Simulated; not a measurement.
Molecular dynamics of Si₂NH₆OF (part 1 of 4)

The run: molecular dynamics of Si₂NH₆OF. Method and program: RKS LDA/def2-SVP.

It belongs to a series of runs on one base structure; here: dynamics from the highest image of the converged band.

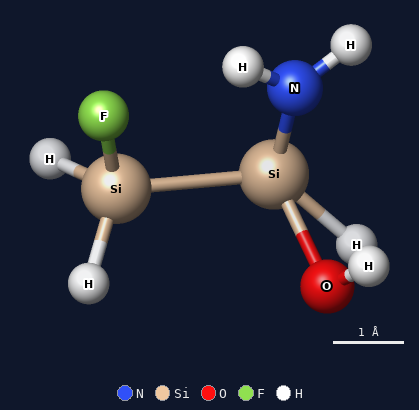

*The structure as given in the input (ball-and-stick view, seen at a tilt).*

Bond lengths as drawn: F–Si 1.65 Å, H–N 1.02 to 1.03 Å, H–O 0.99 Å, H–Si 1.51 to 1.62 Å, N–Si 1.72 Å, O–Si 1.93 Å and Si–Si 2.34 Å.

## The input
```yaml
crystal:
  periodic: [false, false, false]
  atoms:
    - { symbol: "N", position_ang: [-0.788989, 1.306446, -0.335018] }
    - { symbol: Si, position_ang: [-0.629287, -0.384604, -0.62269] }
    - { symbol: O, position_ang: [0.859188, -0.61218, -1.826556] }
    - { symbol: Si, position_ang: [0.2918, -0.861495, 1.480281] }
    - { symbol: F, position_ang: [0.433201, 0.632522, 2.165254] }
    - { symbol: H, position_ang: [-1.392854, 1.932551, -0.873589] }
    - { symbol: H, position_ang: [-0.437242, 1.712868, 0.543011] }
    - { symbol: H, position_ang: [-0.399673, -0.910551, -2.134664] }
    - { symbol: H, position_ang: [1.036282, 0.284438, -2.197285] }
    - { symbol: H, position_ang: [1.669556, -1.471587, 1.425974] }
    - { symbol: H, position_ang: [-0.576583, -1.685308, 2.396081] }
basis:
  gaussian: { orbitals: def2-SVP }
hamiltonian:
  xc: lda
md:
  timestep: 0.5
  n_steps: 200
  ensemble: nve
  temperature: 300.0
  initial_velocities: maxwell_boltzmann
  seed: 8296
```

Run on 2 threads of Intel Xeon (Sapphire Rapids), 16 GiB of memory available, shared host.

Run as:
```bash
dft run input.yaml --threads 2 --pin off --max-ram 3072MiB --backend cpu --events-out ev --progress --plain --runs-dir out
```

## What the program printed
```
Engine: dft, x86_64-unknown-linux-gnu
Functional definition: SPW92
  exchange = slater_x
  correlation = pw_c
1203 factors; their error is unknown
mean field evaluation 1: about -21976.5022 eV, gradient 8.2e1 eV
mean field evaluation 2: about -21875.7612 eV, gradient 2.0e2 eV
mean field evaluation 4: about -21986.6933 eV, gradient 3.4e1 eV
mean field evaluation 8: about -21989.3627 eV, gradient 6.1e-1 eV
mean field evaluation 16: about -21989.2778 eV, gradient 1.4e-4 eV
mean field -21989.27783265 eV, -808.0910554821 hartree, gradient 8.0e-5 eV, S^2 0.000000; 0 other end points of the search recorded, 0 dependent functions left out
the calculation of the forces begins
reference -21989.27786941 eV, -808.0910568330 hartree; 29, 29 occupied and 79, 79 virtual orbitals, 1203 factors
md step     0: t =     0.00 fs  T =   300.0 K  F+E_penalty+E_count = -21989.27783265 eV  E_kin = 0.349002 eV  conserved = -21988.92883065 eV  (28 SCF iters)
these checks for a lower state are left out or cut short: starts, cluster_reference, orbital_swaps, neighbouring_geometries, increment
1203 factors; their error is unknown
mean field -21989.27116451 eV, -808.0908104325 hartree, gradient 9.6e-6 eV, S^2 0.000000; 0 other end points of the search recorded, 0 dependent functions left out
the calculation of the forces begins
reference -21989.27120134 eV, -808.0908117859 hartree; 29, 29 occupied and 79, 79 virtual orbitals, 1203 factors
md step     1: t =     0.50 fs  T =   294.4 K  F+E_penalty+E_count = -21989.27116451 eV  E_kin = 0.342532 eV  conserved = -21988.92863298 eV  (32 SCF iters)
[... from here on the SCF iterations and repeated set-up lines of each step are left out, up to the last step ...]
md step     2: t =     1.00 fs  T =   279.9 K  F+E_penalty+E_count = -21989.25381493 eV  E_kin = 0.325570 eV  conserved = -21988.92824479 eV  (33 SCF iters)
md step     3: t =     1.50 fs  T =   261.2 K  F+E_penalty+E_count = -21989.23165379 eV  E_kin = 0.303822 eV  conserved = -21988.92783228 eV  (32 SCF iters)
md step     4: t =     2.00 fs  T =   243.7 K  F+E_penalty+E_count = -21989.21103542 eV  E_kin = 0.283491 eV  conserved = -21988.92754440 eV  (32 SCF iters)
md step     5: t =     2.50 fs  T =   231.2 K  F+E_penalty+E_count = -21989.19645875 eV  E_kin = 0.268994 eV  conserved = -21988.92746479 eV  (33 SCF iters)
md step     6: t =     3.00 fs  T =   224.9 K  F+E_penalty+E_count = -21989.18923198 eV  E_kin = 0.261641 eV  conserved = -21988.92759095 eV  (32 SCF iters)
md step     7: t =     3.50 fs  T =   223.2 K  F+E_penalty+E_count = -21989.18746221 eV  E_kin = 0.259610 eV  conserved = -21988.92785209 eV  (33 SCF iters)
md step     8: t =     4.00 fs  T =   222.6 K  F+E_penalty+E_count = -21989.18713776 eV  E_kin = 0.258994 eV  conserved = -21988.92814401 eV  (32 SCF iters)
md step     9: t =     4.50 fs  T =   219.6 K  F+E_penalty+E_count = -21989.18377348 eV  E_kin = 0.255414 eV  conserved = -21988.92835955 eV  (32 SCF iters)
md step    10: t =     5.00 fs  T =   211.2 K  F+E_penalty+E_count = -21989.17412480 eV  E_kin = 0.245716 eV  conserved = -21988.92840891 eV  (33 SCF iters)
md step    11: t =     5.50 fs  T =   197.2 K  F+E_penalty+E_count = -21989.15760156 eV  E_kin = 0.229356 eV  conserved = -21988.92824533 eV  (33 SCF iters)
md step    12: t =     6.00 fs  T =   179.7 K  F+E_penalty+E_count = -21989.13693185 eV  E_kin = 0.209024 eV  conserved = -21988.92790755 eV  (33 SCF iters)
md step    13: t =     6.50 fs  T =   163.2 K  F+E_penalty+E_count = -21989.11745743 eV  E_kin = 0.189912 eV  conserved = -21988.92754495 eV  (33 SCF iters)
md step    14: t =     7.00 fs  T =   152.5 K  F+E_penalty+E_count = -21989.10477901 eV  E_kin = 0.177415 eV  conserved = -21988.92736449 eV  (33 SCF iters)
md step    15: t =     7.50 fs  T =   149.7 K  F+E_penalty+E_count = -21989.10162143 eV  E_kin = 0.174123 eV  conserved = -21988.92749832 eV  (33 SCF iters)
md step    16: t =     8.00 fs  T =   153.0 K  F+E_penalty+E_count = -21989.10589130 eV  E_kin = 0.177998 eV  conserved = -21988.92789328 eV  (33 SCF iters)
md step    17: t =     8.50 fs  T =   157.4 K  F+E_penalty+E_count = -21989.11149583 eV  E_kin = 0.183158 eV  conserved = -21988.92833826 eV  (31 SCF iters)
md step    18: t =     9.00 fs  T =   157.2 K  F+E_penalty+E_count = -21989.11151437 eV  E_kin = 0.182907 eV  conserved = -21988.92860722 eV  (33 SCF iters)
md step    19: t =     9.50 fs  T =   148.8 K  F+E_penalty+E_count = -21989.10166555 eV  E_kin = 0.173082 eV  conserved = -21988.92858325 eV  (33 SCF iters)
md step    20: t =    10.00 fs  T =   132.3 K  F+E_penalty+E_count = -21989.08217695 eV  E_kin = 0.153886 eV  conserved = -21988.92829096 eV  (33 SCF iters)
md step    21: t =    10.50 fs  T =   111.4 K  F+E_penalty+E_count = -21989.05747147 eV  E_kin = 0.129612 eV  conserved = -21988.92785979 eV  (33 SCF iters)
md step    22: t =    11.00 fs  T =    91.7 K  F+E_penalty+E_count = -21989.03418929 eV  E_kin = 0.106729 eV  conserved = -21988.92745983 eV  (33 SCF iters)
md step    23: t =    11.50 fs  T =    78.5 K  F+E_penalty+E_count = -21989.01853819 eV  E_kin = 0.091302 eV  conserved = -21988.92723578 eV  (32 SCF iters)
md step    24: t =    12.00 fs  T =    74.6 K  F+E_penalty+E_count = -21989.01402264 eV  E_kin = 0.086768 eV  conserved = -21988.92725491 eV  (33 SCF iters)
md step    25: t =    12.50 fs  T =    79.8 K  F+E_penalty+E_count = -21989.02036806 eV  E_kin = 0.092877 eV  conserved = -21988.92749068 eV  (33 SCF iters)
md step    26: t =    13.00 fs  T =    91.2 K  F+E_penalty+E_count = -21989.03390475 eV  E_kin = 0.106057 eV  conserved = -21988.92784770 eV  (33 SCF iters)
md step    27: t =    13.50 fs  T =   103.9 K  F+E_penalty+E_count = -21989.04905472 eV  E_kin = 0.120851 eV  conserved = -21988.92820408 eV  (33 SCF iters)
md step    28: t =    14.00 fs  T =   113.3 K  F+E_penalty+E_count = -21989.06027666 eV  E_kin = 0.131833 eV  conserved = -21988.92844355 eV  (32 SCF iters)
md step    29: t =    14.50 fs  T =   116.4 K  F+E_penalty+E_count = -21989.06393030 eV  E_kin = 0.135453 eV  conserved = -21988.92847728 eV  (32 SCF iters)
md step    30: t =    15.00 fs  T =   112.9 K  F+E_penalty+E_count = -21989.05966270 eV  E_kin = 0.131390 eV  conserved = -21988.92827319 eV  (32 SCF iters)
md step    31: t =    15.50 fs  T =   105.7 K  F+E_penalty+E_count = -21989.05082402 eV  E_kin = 0.122926 eV  conserved = -21988.92789790 eV  (33 SCF iters)
md step    32: t =    16.00 fs  T =    99.5 K  F+E_penalty+E_count = -21989.04332491 eV  E_kin = 0.115796 eV  conserved = -21988.92752877 eV  (33 SCF iters)
md step    33: t =    16.50 fs  T =    99.3 K  F+E_penalty+E_count = -21989.04287339 eV  E_kin = 0.115499 eV  conserved = -21988.92737425 eV  (33 SCF iters)
md step    34: t =    17.00 fs  T =   106.8 K  F+E_penalty+E_count = -21989.05180836 eV  E_kin = 0.124270 eV  conserved = -21988.92753793 eV  (33 SCF iters)
md step    35: t =    17.50 fs  T =   120.0 K  F+E_penalty+E_count = -21989.06758557 eV  E_kin = 0.139655 eV  conserved = -21988.92793051 eV  (32 SCF iters)
md step    36: t =    18.00 fs  T =   133.9 K  F+E_penalty+E_count = -21989.08414301 eV  E_kin = 0.155814 eV  conserved = -21988.92832885 eV  (31 SCF iters)
md step    37: t =    18.50 fs  T =   143.3 K  F+E_penalty+E_count = -21989.09526645 eV  E_kin = 0.166740 eV  conserved = -21988.92852671 eV  (33 SCF iters)
md step    38: t =    19.00 fs  T =   145.6 K  F+E_penalty+E_count = -21989.09777579 eV  E_kin = 0.169336 eV  conserved = -21988.92843960 eV  (33 SCF iters)
md step    39: t =    19.50 fs  T =   141.6 K  F+E_penalty+E_count = -21989.09289459 eV  E_kin = 0.164775 eV  conserved = -21988.92811989 eV  (33 SCF iters)
md step    40: t =    20.00 fs  T =   135.6 K  F+E_penalty+E_count = -21989.08550067 eV  E_kin = 0.157791 eV  conserved = -21988.92770978 eV  (33 SCF iters)
md step    41: t =    20.50 fs  T =   132.9 K  F+E_penalty+E_count = -21989.08193073 eV  E_kin = 0.154554 eV  conserved = -21988.92737683 eV  (32 SCF iters)
md step    42: t =    21.00 fs  T =   137.6 K  F+E_penalty+E_count = -21989.08737278 eV  E_kin = 0.160127 eV  conserved = -21988.92724537 eV  (32 SCF iters)
md step    43: t =    21.50 fs  T =   151.8 K  F+E_penalty+E_count = -21989.10390820 eV  E_kin = 0.176557 eV  conserved = -21988.92735120 eV  (33 SCF iters)
md step    44: t =    22.00 fs  T =   173.9 K  F+E_penalty+E_count = -21989.12992654 eV  E_kin = 0.202290 eV  conserved = -21988.92763686 eV  (33 SCF iters)
md step    45: t =    22.50 fs  T =   200.3 K  F+E_penalty+E_count = -21989.16098879 eV  E_kin = 0.233000 eV  conserved = -21988.92798925 eV  (32 SCF iters)
md step    46: t =    23.00 fs  T =   226.3 K  F+E_penalty+E_count = -21989.19159135 eV  E_kin = 0.263304 eV  conserved = -21988.92828762 eV  (33 SCF iters)
md step    47: t =    23.50 fs  T =   248.1 K  F+E_penalty+E_count = -21989.21710674 eV  E_kin = 0.288674 eV  conserved = -21988.92843260 eV  (31 SCF iters)
md step    48: t =    24.00 fs  T =   263.9 K  F+E_penalty+E_count = -21989.23539375 eV  E_kin = 0.307030 eV  conserved = -21988.92836407 eV  (31 SCF iters)
md step    49: t =    24.50 fs  T =   274.8 K  F+E_penalty+E_count = -21989.24773343 eV  E_kin = 0.319642 eV  conserved = -21988.92809149 eV  (31 SCF iters)
md step    50: t =    25.00 fs  T =   284.5 K  F+E_penalty+E_count = -21989.25864074 eV  E_kin = 0.330918 eV  conserved = -21988.92772227 eV  (30 SCF iters)
md step    51: t =    25.50 fs  T =   298.0 K  F+E_penalty+E_count = -21989.27413626 eV  E_kin = 0.346680 eV  conserved = -21988.92745650 eV  (29 SCF iters)
md step    52: t =    26.00 fs  T =   319.1 K  F+E_penalty+E_count = -21989.29870927 eV  E_kin = 0.371222 eV  conserved = -21988.92748722 eV  (29 SCF iters)
md step    53: t =    26.50 fs  T =   347.8 K  F+E_penalty+E_count = -21989.33246173 eV  E_kin = 0.404602 eV  conserved = -21988.92785945 eV  (29 SCF iters)
md step    54: t =    27.00 fs  T =   380.0 K  F+E_penalty+E_count = -21989.37049107 eV  E_kin = 0.442092 eV  conserved = -21988.92839933 eV  (29 SCF iters)
md step    55: t =    27.50 fs  T =   409.8 K  F+E_penalty+E_count = -21989.40548512 eV  E_kin = 0.476693 eV  conserved = -21988.92879220 eV  (29 SCF iters)
md step    56: t =    28.00 fs  T =   432.9 K  F+E_penalty+E_count = -21989.43233194 eV  E_kin = 0.503561 eV  conserved = -21988.92877138 eV  (30 SCF iters)
md step    57: t =    28.50 fs  T =   450.1 K  F+E_penalty+E_count = -21989.45192465 eV  E_kin = 0.523607 eV  conserved = -21988.92831777 eV  (29 SCF iters)
md step    58: t =    29.00 fs  T =   467.2 K  F+E_penalty+E_count = -21989.47126415 eV  E_kin = 0.543525 eV  conserved = -21988.92773901 eV  (29 SCF iters)
md step    59: t =    29.50 fs  T =   491.2 K  F+E_penalty+E_count = -21989.49889900 eV  E_kin = 0.571408 eV  conserved = -21988.92749074 eV  (29 SCF iters)
md step    60: t =    30.00 fs  T =   524.9 K  F+E_penalty+E_count = -21989.53843172 eV  E_kin = 0.610624 eV  conserved = -21988.92780765 eV  (29 SCF iters)
md step    61: t =    30.50 fs  T =   564.5 K  F+E_penalty+E_count = -21989.58523240 eV  E_kin = 0.656719 eV  conserved = -21988.92851326 eV  (29 SCF iters)
md step    62: t =    31.00 fs  T =   601.5 K  F+E_penalty+E_count = -21989.62895485 eV  E_kin = 0.699741 eV  conserved = -21988.92921434 eV  (30 SCF iters)
md step    63: t =    31.50 fs  T =   627.2 K  F+E_penalty+E_count = -21989.65921693 eV  E_kin = 0.729598 eV  conserved = -21988.92961890 eV  (30 SCF iters)
md step    64: t =    32.00 fs  T =   636.4 K  F+E_penalty+E_count = -21989.67000549 eV  E_kin = 0.740350 eV  conserved = -21988.92965500 eV  (30 SCF iters)
md step    65: t =    32.50 fs  T =   628.9 K  F+E_penalty+E_count = -21989.66097109 eV  E_kin = 0.731583 eV  conserved = -21988.92938854 eV  (30 SCF iters)
md step    66: t =    33.00 fs  T =   608.3 K  F+E_penalty+E_count = -21989.63660766 eV  E_kin = 0.707697 eV  conserved = -21988.92891112 eV  (30 SCF iters)
md step    67: t =    33.50 fs  T =   581.6 K  F+E_penalty+E_count = -21989.60486108 eV  E_kin = 0.676556 eV  conserved = -21988.92830486 eV  (30 SCF iters)
md step    68: t =    34.00 fs  T =   557.1 K  F+E_penalty+E_count = -21989.57572283 eV  E_kin = 0.648047 eV  conserved = -21988.92767556 eV  (29 SCF iters)
md step    69: t =    34.50 fs  T =   543.4 K  F+E_penalty+E_count = -21989.55937203 eV  E_kin = 0.632173 eV  conserved = -21988.92719870 eV  (29 SCF iters)
md step    70: t =    35.00 fs  T =   546.9 K  F+E_penalty+E_count = -21989.56331065 eV  E_kin = 0.636214 eV  conserved = -21988.92709674 eV  (29 SCF iters)
md step    71: t =    35.50 fs  T =   568.6 K  F+E_penalty+E_count = -21989.58896120 eV  E_kin = 0.661447 eV  conserved = -21988.92751434 eV  (29 SCF iters)
md step    72: t =    36.00 fs  T =   602.8 K  F+E_penalty+E_count = -21989.62959997 eV  E_kin = 0.701226 eV  conserved = -21988.92837361 eV  (29 SCF iters)
md step    73: t =    36.50 fs  T =   638.2 K  F+E_penalty+E_count = -21989.67173320 eV  E_kin = 0.742400 eV  conserved = -21988.92933330 eV  (29 SCF iters)
md step    74: t =    37.00 fs  T =   662.4 K  F+E_penalty+E_count = -21989.70044733 eV  E_kin = 0.770541 eV  conserved = -21988.92990624 eV  (29 SCF iters)
md step    75: t =    37.50 fs  T =   668.0 K  F+E_penalty+E_count = -21989.70686731 eV  E_kin = 0.777165 eV  conserved = -21988.92970271 eV  (29 SCF iters)
md step    76: t =    38.00 fs  T =   657.7 K  F+E_penalty+E_count = -21989.69390275 eV  E_kin = 0.765164 eV  conserved = -21988.92873864 eV  (29 SCF iters)
md step    77: t =    38.50 fs  T =   643.1 K  F+E_penalty+E_count = -21989.67574447 eV  E_kin = 0.748154 eV  conserved = -21988.92759053 eV  (30 SCF iters)
md step    78: t =    39.00 fs  T =   638.0 K  F+E_penalty+E_count = -21989.66922634 eV  E_kin = 0.742165 eV  conserved = -21988.92706125 eV  (29 SCF iters)
md step    79: t =    39.50 fs  T =   648.7 K  F+E_penalty+E_count = -21989.68217682 eV  E_kin = 0.754692 eV  conserved = -21988.92748443 eV  (29 SCF iters)
md step    80: t =    40.00 fs  T =   670.5 K  F+E_penalty+E_count = -21989.70851721 eV  E_kin = 0.780064 eV  conserved = -21988.92845322 eV  (29 SCF iters)
md step    81: t =    40.50 fs  T =   691.6 K  F+E_penalty+E_count = -21989.73386435 eV  E_kin = 0.804559 eV  conserved = -21988.92930567 eV  (29 SCF iters)
md step    82: t =    41.00 fs  T =   701.0 K  F+E_penalty+E_count = -21989.74513266 eV  E_kin = 0.815452 eV  conserved = -21988.92968020 eV  (29 SCF iters)
md step    83: t =    41.50 fs  T =   693.4 K  F+E_penalty+E_count = -21989.73626739 eV  E_kin = 0.806687 eV  conserved = -21988.92958056 eV  (29 SCF iters)
md step    84: t =    42.00 fs  T =   670.0 K  F+E_penalty+E_count = -21989.70861906 eV  E_kin = 0.779455 eV  conserved = -21988.92916376 eV  (29 SCF iters)
md step    85: t =    42.50 fs  T =   636.3 K  F+E_penalty+E_count = -21989.66876001 eV  E_kin = 0.740185 eV  conserved = -21988.92857470 eV  (29 SCF iters)
md step    86: t =    43.00 fs  T =   600.2 K  F+E_penalty+E_count = -21989.62617032 eV  E_kin = 0.698241 eV  conserved = -21988.92792946 eV  (29 SCF iters)
md step    87: t =    43.50 fs  T =   570.6 K  F+E_penalty+E_count = -21989.59120363 eV  E_kin = 0.663832 eV  conserved = -21988.92737126 eV  (30 SCF iters)
md step    88: t =    44.00 fs  T =   554.9 K  F+E_penalty+E_count = -21989.57262863 eV  E_kin = 0.645523 eV  conserved = -21988.92710576 eV  (30 SCF iters)
md step    89: t =    44.50 fs  T =   556.2 K  F+E_penalty+E_count = -21989.57439254 eV  E_kin = 0.647061 eV  conserved = -21988.92733121 eV  (30 SCF iters)
md step    90: t =    45.00 fs  T =   571.3 K  F+E_penalty+E_count = -21989.59272523 eV  E_kin = 0.664645 eV  conserved = -21988.92808008 eV  (30 SCF iters)
md step    91: t =    45.50 fs  T =   590.4 K  F+E_penalty+E_count = -21989.61591885 eV  E_kin = 0.686829 eV  conserved = -21988.92908946 eV  (30 SCF iters)
md step    92: t =    46.00 fs  T =   600.6 K  F+E_penalty+E_count = -21989.62858528 eV  E_kin = 0.698749 eV  conserved = -21988.92983627 eV  (30 SCF iters)
md step    93: t =    46.50 fs  T =   593.0 K  F+E_penalty+E_count = -21989.61966342 eV  E_kin = 0.689866 eV  conserved = -21988.92979772 eV  (30 SCF iters)
md step    94: t =    47.00 fs  T =   568.4 K  F+E_penalty+E_count = -21989.59007672 eV  E_kin = 0.661202 eV  conserved = -21988.92887463 eV  (30 SCF iters)
md step    95: t =    47.50 fs  T =   538.2 K  F+E_penalty+E_count = -21989.55379940 eV  E_kin = 0.626139 eV  conserved = -21988.92766025 eV  (30 SCF iters)
md step    96: t =    48.00 fs  T =   517.4 K  F+E_penalty+E_count = -21989.52891357 eV  E_kin = 0.601856 eV  conserved = -21988.92705755 eV  (29 SCF iters)
md step    97: t =    48.50 fs  T =   513.3 K  F+E_penalty+E_count = -21989.52458027 eV  E_kin = 0.597175 eV  conserved = -21988.92740506 eV  (30 SCF iters)
md step    98: t =    49.00 fs  T =   522.5 K  F+E_penalty+E_count = -21989.53606225 eV  E_kin = 0.607860 eV  conserved = -21988.92820178 eV  (30 SCF iters)
md step    99: t =    49.50 fs  T =   535.3 K  F+E_penalty+E_count = -21989.55157565 eV  E_kin = 0.622789 eV  conserved = -21988.92878650 eV  (30 SCF iters)
md step   100: t =    50.00 fs  T =   544.1 K  F+E_penalty+E_count = -21989.56189148 eV  E_kin = 0.632948 eV  conserved = -21988.92894335 eV  (30 SCF iters)
md step   101: t =    50.50 fs  T =   546.0 K  F+E_penalty+E_count = -21989.56400153 eV  E_kin = 0.635174 eV  conserved = -21988.92882774 eV  (30 SCF iters)
md step   102: t =    51.00 fs  T =   542.1 K  F+E_penalty+E_count = -21989.55928220 eV  E_kin = 0.630654 eV  conserved = -21988.92862854 eV  (30 SCF iters)
md step   103: t =    51.50 fs  T =   535.0 K  F+E_penalty+E_count = -21989.55077003 eV  E_kin = 0.622357 eV  conserved = -21988.92841274 eV  (30 SCF iters)
md step   104: t =    52.00 fs  T =   527.7 K  F+E_penalty+E_count = -21989.54200461 eV  E_kin = 0.613837 eV  conserved = -21988.92816715 eV  (30 SCF iters)
md step   105: t =    52.50 fs  T =   523.6 K  F+E_penalty+E_count = -21989.53701163 eV  E_kin = 0.609112 eV  conserved = -21988.92789933 eV  (30 SCF iters)
```

Timing: the LDA/def2-SVP dynamics run behind this (11 atoms in its input) took 4 min on 2 threads of Intel Xeon Platinum 8488C (Sapphire Rapids). The machine was shared with other jobs. The program was a development build.
